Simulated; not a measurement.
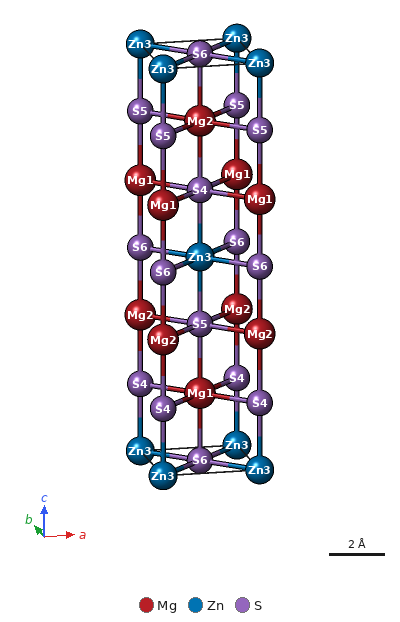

Fig. 1: The structure as given in the input (ball-and-stick view of the cell 2 times as large as that of the calculation, set on its symmetry axes, seen slightly off an axis; atoms are numbered from 1 in the order of the input). Near neighbours in the crystal (not all of them lie inside the picture): Mg has 6 S at 2.58 to 2.65 Å; Zn has 6 S at 2.57 to 2.60 Å; S has 5 Mg at 2.60 to 2.65 Å and 1 Zn at 2.57 Å; S has 2 Mg at 2.58 Å and 4 Zn at 2.60 Å.

Geometry relaxation, with input and output: Mg$_{2}$ZnS$_{3}$

The run: geometry relaxation of Mg$_{2}$ZnS$_{3}$ (I4/mmm, 6 atoms in the cell). Method and program: DFT PBE, scalar-relativistic, plane waves, PAW, no spin polarisation.

The structure was made by a generator, so it may or may not be a known phase. Figures and captions count atoms from 1; the log counts them from 0 in places.

**Input file**
```yaml
crystal:
  lattice:
    - [-1.8352773711, 1.8352773711, 7.787809561]
    - [1.8352773711, -1.8352773711, 7.787809561]
    - [1.8352773711, 1.8352773711, -7.787809561]
  atoms:
    - { symbol: Mg, position: [0.665337589, 0.665337589, 0.0] }
    - { symbol: Mg, position: [0.334662411, 0.334662411, 0.0] }
    - { symbol: Zn, position: [0.0, 0.0, 0.0] }
    - { symbol: S, position: [0.1647763789, 0.1647763789, 0.0] }
    - { symbol: S, position: [0.8352236211, 0.8352236211, 0.0] }
    - { symbol: S, position: [0.5, 0.5, 0.0] }
basis:
  ecutwfc: 420
kpoints:
  mp_grid: { grid: [10, 10, 10] }
hamiltonian:
  xc: pbe
scf:
  occupations: { method: fixed }
output:
  forces: true
  stress: true
  eigenvalues: true
relax:
  adjacent_minimum: "off"
  f_tol: 0.001
  max_steps: 60
  cell: { stress_tol: 0.01 }
```

Launched with:
```bash
dft run input.yaml --threads 1 --pin off --max-ram 2560MiB --backend cpu --events-out ev --progress --plain --runs-dir out
```

**The program's output**
```
basis.fft_grid_basis auto: the FFT boxes are laid along the combinations [[1, 0, 1], [0, 1, 1], [0, 0, 1]] of the cell's own vectors, 3.671, 3.671 and 8.209 Å long. The dense box has 25×25×60 points. Along the cell's own vectors, as sized, it would have 60×60×60, 5.76 times as many. Of the 16 symmetry operations that the crystal satisfies within crystal.symmetry.tolerance (time reversal apart; of a slab, those that keep its plane) the dense box along the cell's own vectors carries 16, and the one as laid loses 12 of those. basis.fft_grid_basis: typed keeps the cell's own vectors: state it where this run's energies or levels are differenced outside the engine with another run's, or held beside a run that keeps those vectors.
Engine: dft, aarch64-unknown-linux-gnu
Pseudopotentials: kind: paw
Pseudopotential: Mg, paw, valence charge 10, recommended cutoff 420 eV (normal), Mg.paw
Pseudopotential: Zn, paw, valence charge 12, recommended cutoff 420 eV (normal), Zn.paw
Pseudopotential: S, paw, valence charge 6, recommended cutoff 420 eV (normal), S.paw
Functional definition: PBE
  parameter kappa = 0.804
  parameter beta = 0.06672455060314922
  exchange = pbe_x(kappa = kappa, mu = beta*pi^2/3)
  correlation = pbe_c(beta = beta)
Crystal: 6 atoms, lattice volume = 104.925 Å³
Basis set: ecut = 420 eV, 2087 PW (Γ), FFT grids on a1+a3, a2+a3, a3, exchange–correlation on 50×50×120 points (8 copies of the dense FFT grid, shifted against one another)
Bands: 31, of which v1, the nominal top of the filled ones, is band 25 counted from 1 (24 counted from 0)
Symmetry: 16 space group operations
Space group: I4/mmm (ITA 139), of the structure as read, at distance tolerance 4.7e-5 Å
k-points: 102 of 1000
Non-local potential: Mg, projectors of the file, l = 0: 3, l = 1: 2, l = 2: 1
Non-local potential: Zn, projectors of the file, l = 0: 2, l = 1: 2, l = 2: 3, l = 3: 1
Non-local potential: S, projectors of the file, l = 0: 2, l = 1: 2, l = 2: 2
PAW form: soft (Blöchl's): semilocal exchange-correlation on the pseudo side does not see the compensation charge
PAW one-centre angular grid: Mg, 110 points (default); XC on 64 Gauss nodes
PAW one-centre angular grid: Zn, 590 points (default); XC on 64 Gauss nodes
PAW one-centre angular grid: S, 110 points (default); XC on 64 Gauss nodes
Initial density: superposition of atomic densities (neutral atoms: chi_scale 0, normalization atom), corrected by the library's trained network
Initial wavefunctions: pseudopotential atomic-orbital guess
Functional: x = pbe(κ = 0.804, μ = 0.2195149727645171), c = pbe(β = 0.06672455060314922)
SCF iter   1: F=—  HF=-9879.552670 eV  |F-HF|=—  |Δ(HF+E_count)|=         —  Δρ=1.15e-3  dr2=7.54e-3  ethr=1.77e-3  ⟨swp⟩=4.8  Hψ=12077  notcnv=0  defer=357
preconditioner: auto → Resta (q_TF=auto, 2.411 Å⁻¹)  ε∞=5.2  [insulator: Δε(μ)=1.223 eV  Ē_g=10.334 eV  n_scr=20 (ndim 8)  ℏωp=21.1 eV  f_vac=0.000  ε∞_Penn≈5.2]
SCF iter   2: F=—  HF=-9879.549614 eV  |F-HF|=—  |Δ(HF+E_count)|=   3.06e-3  Δρ=6.48e-4  dr2=1.40e-3  ethr=1.51e-5  ⟨swp⟩=2.1  Hψ=5471  notcnv=0  defer=407
SCF iter   3: F=—  HF=-9879.549401 eV  |F-HF|=—  |Δ(HF+E_count)|=   2.13e-4  Δρ=4.14e-4  dr2=3.08e-4  ethr=2.80e-6  ⟨swp⟩=2.0  Hψ=4634  notcnv=0  defer=408
SCF iter   4: F=—  HF=-9879.549306 eV  |F-HF|=—  |Δ(HF+E_count)|=   9.54e-5  Δρ=1.93e-4  dr2=4.17e-5  ethr=6.16e-7  ⟨swp⟩=2.0  Hψ=4531  notcnv=0  defer=350
SCF iter   5: F=—  HF=-9879.549321 eV  |F-HF|=—  |Δ(HF+E_count)|=   1.54e-5  Δρ=4.79e-5  dr2=2.88e-6  ethr=8.33e-8  ⟨swp⟩=2.0  Hψ=4643  notcnv=0  defer=184
SCF iter   6: F=—  HF=-9879.549322 eV  |F-HF|=—  |Δ(HF+E_count)|=   1.02e-6  Δρ=1.50e-5  dr2=2.51e-7  ethr=5.75e-9  ⟨swp⟩=2.5  Hψ=4279  notcnv=0  defer=185
SCF iter   7: F=-9879.549322 eV  HF=-9879.549322 eV  |F-HF|=9.27e-9  |Δ(HF+E_count)|=   9.64e-8  Δρ=3.80e-6  dr2=8.94e-9  ethr=2.00e-10  ⟨swp⟩=10.2  Hψ=15953  notcnv=0
SCF 1 converged in 7 iterations: F = -9879.549322 eV  dr2 = 8.94e-9
  greatest PAW one-centre occupation: 1.000 electrons in one spin orbital (limit 2), on the Mg atom at site 1 (counted from 0), in its partial waves of l = 0
relax step   1: F+E_penalty+E_count = -9879.54932230 eV  Δ(F+E_penalty+E_count) = +0.000e0 eV  max|allowed force component| = 2.849e-3 eV/Å  Δτ_max = 0.0000 Å  P = -0.026 GPa  Ω = 104.925 Å³  (7 SCF iters, dr2 threshold 1.00e-7 eV, accepted)
Crystal: 6 atoms, lattice volume = 104.895 Å³
Initial density: handed on by an earlier stage of this run
Initial wavefunctions: those handed on with the density
iter 1 solved again at ethr=1.54e-9 eV; its pass at ethr=3.10e-3 eV (dr2=7.68e-7 eV) is discarded
SCF iter   1: F=—  HF=-9879.549308 eV  |F-HF|=—  |Δ(HF+E_count)|=         —  Δρ=2.80e-5  dr2=7.88e-7  ethr=1.54e-9  ⟨swp⟩=2.0  Hψ=12954  notcnv=0  defer=112
preconditioner: auto → Resta (q_TF=auto, 2.411 Å⁻¹)  ε∞=5.2  [insulator: Δε(μ)=1.265 eV  Ē_g=10.361 eV  n_scr=20 (ndim 8)  ℏωp=21.1 eV  f_vac=0.000  ε∞_Penn≈5.2]
SCF iter   2: F=—  HF=-9879.549333 eV  |F-HF|=—  |Δ(HF+E_count)|=   2.52e-5  Δρ=1.57e-5  dr2=2.37e-7  ethr=1.54e-9  ⟨swp⟩=2.0  Hψ=5521  notcnv=0  defer=112
SCF iter   3: F=—  HF=-9879.549333 eV  |F-HF|=—  |Δ(HF+E_count)|=   4.25e-8  Δρ=2.88e-6  dr2=1.90e-8  ethr=4.73e-10  ⟨swp⟩=2.0  Hψ=5251  notcnv=0  defer=112
SCF iter   4: F=-9879.549333 eV  HF=-9879.549333 eV  |F-HF|=7.09e-11  |Δ(HF+E_count)|=   2.66e-9  Δρ=1.16e-6  dr2=1.71e-9  ethr=6.21e-12  ⟨swp⟩=7.0  Hψ=14810  notcnv=0
SCF 2 converged in 4 iterations: F = -9879.549333 eV  dr2 = 1.71e-9
relax step   2: F+E_penalty+E_count = -9879.54933330 eV  Δ(F+E_penalty+E_count) = -1.100e-5 eV  max|allowed force component| = 8.257e-4 eV/Å  Δτ_max = 0.0004 Å  P = -0.003 GPa  Ω = 104.895 Å³  energy of the carried Pulay correction = +5.286e-6 eV  (4 SCF iters, dr2 threshold 3.11e-9 eV, accepted)
Crystal: 6 atoms, lattice volume = 104.888 Å³
iter 1 solved again at ethr=5.24e-10 eV; its pass at ethr=3.10e-3 eV (dr2=2.62e-7 eV) is discarded
SCF iter   1: F=—  HF=-9879.549310 eV  |F-HF|=—  |Δ(HF+E_count)|=         —  Δρ=1.54e-5  dr2=3.00e-7  ethr=5.24e-10  ⟨swp⟩=2.0  Hψ=12955  notcnv=0  defer=26
preconditioner: auto → Resta (q_TF=auto, 2.411 Å⁻¹)  ε∞=5.2  [insulator: Δε(μ)=1.265 eV  Ē_g=10.362 eV  n_scr=20 (ndim 8)  ℏωp=21.1 eV  f_vac=0.000  ε∞_Penn≈5.2]
SCF iter   2: F=—  HF=-9879.549335 eV  |F-HF|=—  |Δ(HF+E_count)|=   2.55e-5  Δρ=8.61e-6  dr2=8.97e-8  ethr=5.24e-10  ⟨swp⟩=2.0  Hψ=5561  notcnv=0  defer=26
SCF iter   3: F=—  HF=-9879.549335 eV  |F-HF|=—  |Δ(HF+E_count)|=   1.67e-8  Δρ=2.13e-6  dr2=9.14e-9  ethr=1.79e-10  ⟨swp⟩=2.1  Hψ=5343  notcnv=0  defer=26
SCF iter   4: F=—  HF=-9879.549335 eV  |F-HF|=—  |Δ(HF+E_count)|=   1.65e-9  Δρ=8.67e-7  dr2=1.20e-9  ethr=1.83e-11  ⟨swp⟩=2.6  Hψ=4738  notcnv=0  defer=26
SCF iter   5: F=-9879.549335 eV  HF=-9879.549335 eV  |F-HF|=1.82e-12  |Δ(HF+E_count)|=  9.82e-11  Δρ=1.70e-7  dr2=3.22e-11  ethr=1.00e-12  ⟨swp⟩=6.3  Hψ=14656  notcnv=0
SCF 3 converged in 5 iterations: F = -9879.549335 eV  dr2 = 3.22e-11
relax step   3: F+E_penalty+E_count = -9879.54933547 eV  Δ(F+E_penalty+E_count) = -2.173e-6 eV  max|allowed force component| = 1.008e-4 eV/Å  Δτ_max = 0.0002 Å  P = +0.002 GPa  Ω = 104.888 Å³  energy of the carried Pulay correction = +6.378e-6 eV  (5 SCF iters, dr2 threshold 3.14e-10 eV, accepted)
Initial wavefunctions: pseudopotential atomic-orbital guess (no wavefunctions were taken with the density)
iter 1 solved again at ethr=7.51e-8 eV; its pass at ethr=3.10e-3 eV (dr2=3.76e-5 eV) is discarded
SCF iter   1: F=—  HF=-9879.549298 eV  |F-HF|=—  |Δ(HF+E_count)|=         —  Δρ=2.87e-6  dr2=6.81e-9  ethr=7.51e-8  ⟨swp⟩=3.0  Hψ=20026  notcnv=0  defer=392
eigensolver tolerance schedule: the retry pair's looser diagonalisation over-reported the residual by 5510.32 of it (diagonalisation noise at 0.15 of the residual, at the tolerance the schedule requests for it); recorded, not acted on — ethr = c·dr2/N_el stays at c = 1.0e-1
preconditioner: auto → Resta (q_TF=auto, 2.411 Å⁻¹)  ε∞=5.2  [insulator: Δε(μ)=1.265 eV  Ē_g=10.363 eV  n_scr=20 (ndim 8)  ℏωp=21.1 eV  f_vac=0.000  ε∞_Penn≈5.2]
SCF iter   2: F=—  HF=-9879.549325 eV  |F-HF|=—  |Δ(HF+E_count)|=   2.69e-5  Δρ=1.60e-6  dr2=2.78e-9  ethr=1.36e-11  ⟨swp⟩=3.0  Hψ=7825  notcnv=0  defer=344
SCF iter   3: F=—  HF=-9879.549325 eV  |F-HF|=—  |Δ(HF+E_count)|=  2.13e-10  Δρ=9.98e-7  dr2=8.69e-10  ethr=5.55e-12  ⟨swp⟩=1.6  Hψ=3081  notcnv=0  defer=344
SCF iter   4: F=—  HF=-9879.549325 eV  |F-HF|=—  |Δ(HF+E_count)|=  4.87e-10  Δρ=1.96e-7  dr2=3.95e-11  ethr=1.74e-12  ⟨swp⟩=2.0  Hψ=5356  notcnv=0  defer=344
SCF iter   5: F=—  HF=-9879.549325 eV  |F-HF|=—  |Δ(HF+E_count)|=  7.28e-12  Δρ=1.06e-7  dr2=6.45e-12  ethr=1.00e-12  ⟨swp⟩=2.0  Hψ=3520  notcnv=0  defer=344
SCF iter   6: F=-9879.549325 eV  HF=-9879.549325 eV  |F-HF|=1.82e-12  |Δ(HF+E_count)|=  5.46e-12  Δρ=2.49e-8  dr2=4.42e-13  ethr=1.00e-12  ⟨swp⟩=11.2  Hψ=17811  notcnv=0
SCF 4 converged in 6 iterations: F = -9879.549325 eV  dr2 = 4.42e-13
relax step   4: F+E_penalty+E_count = -9879.54932535 eV  Δ(F+E_penalty+E_count) = +1.012e-5 eV  max|allowed force component| = 9.932e-5 eV/Å  Δτ_max = 0.0000 Å  P = +0.002 GPa  Ω = 104.888 Å³  stress off target by 7.96e-3 GPa  SCF on the basis re-selected at this cell (its energy is not comparable with the rows above)  (6 SCF iters)
```

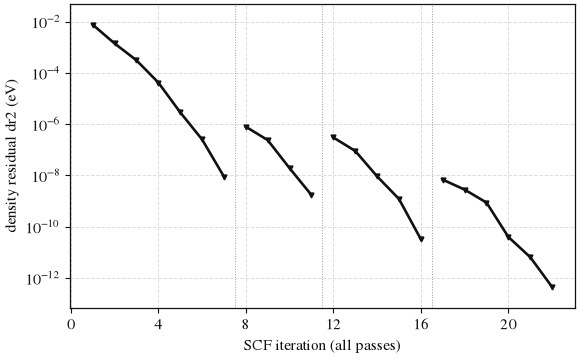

Fig. 2: Convergence of the self-consistent field: density residual dr2 against the SCF iteration. The dotted lines part the SCF passes of the relaxation: geometry steps, rejected trials and re-solves on a re-selected basis. The passes take 7, 4, 5 and 6 iterations.

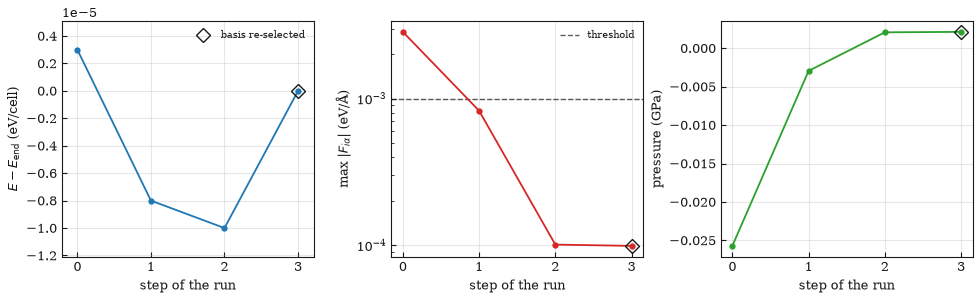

Fig. 3: Progress of the relaxation, step by step (the first geometry is step 0 here and step 1 in the log). The atoms keep their places (all moves are under 0.005 Å). The lattice vectors keep their values. The space group stays I4/mmm (No. 139). The energy falls by next to nothing (0.0 meV per cell of the calculation) in 2 geometry steps. The largest force component goes from 0.0028 to under 0.0001 eV/Å. The pressure goes from −0.03 to 0.00 GPa. A last SCF at the same geometry on a re-selected plane-wave basis shifts the energy by +0.0 meV per cell of the calculation. (Atoms are counted from 1 in the order of the input.)

```
basis re-selected at this cell: Δ(F+E_penalty+E_count) = +1.012e-5 eV, ΔP = +0.000 GPa vs the last step (what re-selecting the basis moved, of the pressure what is left beyond the Pulay correction that the steps carried, after the strain that the cell walked since its last selection, with what the two solves' SCF thresholds leave and, on support functions, any second-order correction that the steps lacked; it is no measure of the basis error at this ecutwfc). This SCF's stress stands 7.96e-3 GPa from its target on what of the cell is left free (relax.cell.stress_tol is 1.00e-2 GPa) and its largest allowed force component is 9.93e-5 eV/Å (relax.f_tol is 1.00e-3 eV/Å): within both
SCF converged after 6 iterations
Free energy (F): -9879.549325 eV
Harris-Foulkes:  -9879.549325 eV  (|F-HF|=1.82e-12)
Internal energy: -9879.549325 eV  (E = F + TS)
E sigma→0 (E₀):  -9879.549325 eV
Fermi energy:    6.911373 eV
--- Per-component energies (eV) ---
  E_band       = -628.699570
  E_kinetic    = 607.564666
  E_local      = -5208.422605  (includes V_loc(G=0)·N_el)
  E_nonlocal   = 892.740260
  E_hartree    = 1973.392487
  E_xc         = -488.608464
  E_vxc        = -392.037317  (∫ρ·V_xc dr)
  E_paw        = -4217.925167  (= ΣΔE_a)
  E_vpaw       = -475.329159  (= ΣTr[D̂ρ^β])
  E_aug_tail   = -0.000374  (compensation charges beyond the density's cutoff)
  E_ewald      = -3438.290128
  E_smearing   = -0.000000  (= −TS)
  E_closure    = -0.000000  (closes the sum)
  Σ components = -9879.549325   (vs F -9879.549325, Δ=0.00e0)
--- Forces (eV/Å), atoms counted from 1 ---
  atom   1  Mg     0.00000000     0.00000000     0.00002784
  atom   2  Mg    -0.00000000     0.00000000    -0.00002784
  atom   3  Zn     0.00000000     0.00000000    -0.00000000
  atom   4  S      0.00000000    -0.00000000    -0.00009932
  atom   5  S      0.00000000    -0.00000000     0.00009932
  atom   6  S     -0.00000000     0.00000000     0.00000000
  max |Σ_I F_I| component: 6.51e-19 eV/Å
--- Stress (GPa, compression-positive) ---
       -0.000793       0.000000      -0.000000
        0.000000      -0.000793       0.000000
        0.000000      -0.000000       0.007961
  P = ⅓ Tr σ = 0.0021 GPa (0.021 kbar)
--- Band table (eV; the first three rows and the last of 102) ---
  k-point 0: bands = ["-68.0625", "-68.0623", "-34.8203", "-34.8175", "-34.8151", "-34.8151", "-34.8140", "-34.8140", "-6.1391", "-4.9429", "-4.9174", "0.7608", "0.8526", "0.9399", "0.9891", "0.9891", "3.2154", "3.4850", "5.1790", "5.1790", "5.3803", "5.3803", "6.6179", "6.6327", "6.6327", "8.4785", "10.4345", "10.5098", "11.6433", "12.3764", "15.0327"]
  k-point 1: bands = ["-68.0624", "-68.0623", "-34.8201", "-34.8177", "-34.8154", "-34.8152", "-34.8144", "-34.8143", "-6.0030", "-4.8688", "-4.8505", "0.7717", "0.8607", "0.8828", "0.9579", "0.9809", "3.1112", "3.1659", "4.8699", "5.0229", "5.3394", "5.4419", "5.8948", "6.4188", "6.4258", "9.3405", "11.0251", "11.2509", "12.3098", "12.9511", "14.3542"]
  k-point 2: bands = ["-68.0624", "-68.0622", "-34.8198", "-34.8181", "-34.8163", "-34.8155", "-34.8154", "-34.8150", "-5.6260", "-4.6932", "-4.6839", "0.7177", "0.8408", "0.8920", "0.8967", "0.9581", "2.6718", "3.0548", "4.1834", "4.2945", "4.7014", "5.3992", "5.8639", "5.9441", "5.9562", "10.6860", "12.0988", "12.2176", "13.0786", "13.2147", "13.6797"]
  k-point 101: bands = ["-68.0625", "-68.0623", "-34.8202", "-34.8175", "-34.8151", "-34.8151", "-34.8140", "-34.8140", "-5.8521", "-5.6845", "-4.4472", "0.8526", "0.9399", "0.9581", "0.9901", "0.9901", "2.3820", "4.9048", "4.9048", "4.9831", "5.1410", "6.1001", "6.1001", "6.1539", "6.1539", "8.3560", "11.4037", "11.4627", "12.0042", "13.1524", "13.8570"]
--- Relaxed structure (3 steps of the walk, 3 accepted, 1 SCFs on fresh bases) ---
  F+E_penalty+E_count = -9879.54932535 eV   max|allowed force component| = 9.932e-5 eV/Å   (the final SCF, on the basis selected at the relaxed cell)
  cell:  # Å, volume = 104.8884 Å³
    - [-1.8349152885170912, 1.8349152885170912, 7.788172727301476]
    - [1.8349152885170912, -1.8349152885170912, 7.788172727301476]
    - [1.8349152885170912, 1.8349152885170912, -7.788172727301476]
  atoms:
    - { symbol: Mg, position: [0.6653018293188566, 0.6653018293188566, -5.003708556951685e-36] }
    - { symbol: Mg, position: [0.3346981706811435, 0.3346981706811435, 6.009972328836383e-36] }
    - { symbol: Zn, position: [1.4524519457226432e-21, 1.4524519457226282e-21, -2.220398478736844e-36] }
    - { symbol: S, position: [0.16479432687655238, 0.16479432687655238, 3.8557416821265154e-36] }
    - { symbol: S, position: [0.8352056731234476, 0.8352056731234476, 1.864598859999484e-36] }
    - { symbol: S, position: [0.5, 0.5, -1.8045735405659295e-35] }
```

**Trajectory as extended XYZ (Å, eV, eV/Å), 4 frames, from step=1 to step=4**
```
6
Lattice="-1.8353 1.8353 7.7878 1.8353 -1.8353 7.7878 1.8353 1.8353 -7.7878" Properties=species:S:1:pos:R:3:forces:R:3 step=1 energy=-9879.54932 pressure_GPa=-0.03
Mg    0.0000    0.0000   10.3630    0.0000   0.0000  -0.0028
Mg    0.0000    0.0000    5.2126    0.0000   0.0000   0.0028
Zn    0.0000    0.0000    0.0000    0.0000   0.0000   0.0000
S     0.0000    0.0000    2.5665    0.0000   0.0000   0.0019
S     0.0000    0.0000   13.0091    0.0000   0.0000  -0.0019
S     0.0000    0.0000    7.7878    0.0000   0.0000   0.0000
6
Lattice="-1.8350 1.8350 7.7876 1.8350 -1.8350 7.7876 1.8350 1.8350 -7.7876" Properties=species:S:1:pos:R:3:forces:R:3 step=2 energy=-9879.54933 pressure_GPa=-0.00
Mg    0.0000    0.0000   10.3624    0.0000   0.0000  -0.0008
Mg    0.0000    0.0000    5.2128    0.0000   0.0000   0.0008
Zn    0.0000    0.0000    0.0000    0.0000   0.0000   0.0000
S     0.0000    0.0000    2.5667    0.0000   0.0000  -0.0002
S     0.0000    0.0000   13.0085    0.0000   0.0000   0.0002
S     0.0000    0.0000    7.7876    0.0000   0.0000   0.0000
6
Lattice="-1.8349 1.8349 7.7882 1.8349 -1.8349 7.7882 1.8349 1.8349 -7.7882" Properties=species:S:1:pos:R:3:forces:R:3 step=3 energy=-9879.54933 pressure_GPa=0.00
Mg    0.0000    0.0000   10.3630    0.0000   0.0000   0.0000
Mg    0.0000    0.0000    5.2134    0.0000   0.0000   0.0000
Zn    0.0000    0.0000    0.0000    0.0000   0.0000   0.0000
S     0.0000    0.0000    2.5669    0.0000   0.0000  -0.0001
S     0.0000    0.0000   13.0095    0.0000   0.0000   0.0001
S     0.0000    0.0000    7.7882    0.0000   0.0000   0.0000
6
Lattice="-1.8349 1.8349 7.7882 1.8349 -1.8349 7.7882 1.8349 1.8349 -7.7882" Properties=species:S:1:pos:R:3:forces:R:3 step=4 energy=-9879.54932 pressure_GPa=0.00
Mg    0.0000    0.0000   10.3630    0.0000   0.0000   0.0000
Mg    0.0000    0.0000    5.2134    0.0000   0.0000   0.0000
Zn    0.0000    0.0000    0.0000    0.0000   0.0000   0.0000
S     0.0000    0.0000    2.5669    0.0000   0.0000  -0.0001
S     0.0000    0.0000   13.0095    0.0000   0.0000   0.0001
S     0.0000    0.0000    7.7882    0.0000   0.0000   0.0000
```

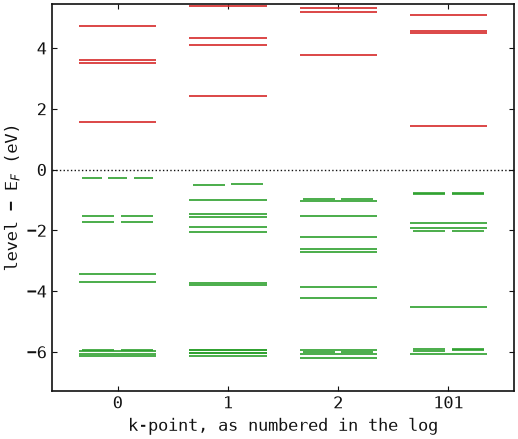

Fig. 4: Kohn–Sham levels near the Fermi level (dotted) at the few k-points that the log prints; levels within 0.02 eV of each other stand side by side. Among these points the highest filled and lowest empty levels are 1.72 eV apart; the gap on the full mesh, 1.26 eV, has an edge at a point that isn't printed.

**Summary**

```csv
quantity,value
outcome,converged
space group (tolerance 0.01 Å),I4/mmm (139)
electrons treated,50
free energy,−9879.5493 eV
Fermi energy,6.911 eV
gap on the k-point mesh,1.26 eV
pressure,0.00 GPa
final volume,104.89 Å³
largest force (length of the vector) at the end,under 0.001 eV/Å
final cell,"a = 8.209 Å, b = 8.209 Å, c = 8.209 Å, α = 154.17°, β = 154.17°, γ = 36.86°"
hardware,"1 thread of Arm Neoverse V1, 24 GiB of memory available, shared host"
wall time,74 s
peak memory,0.52 GiB
```
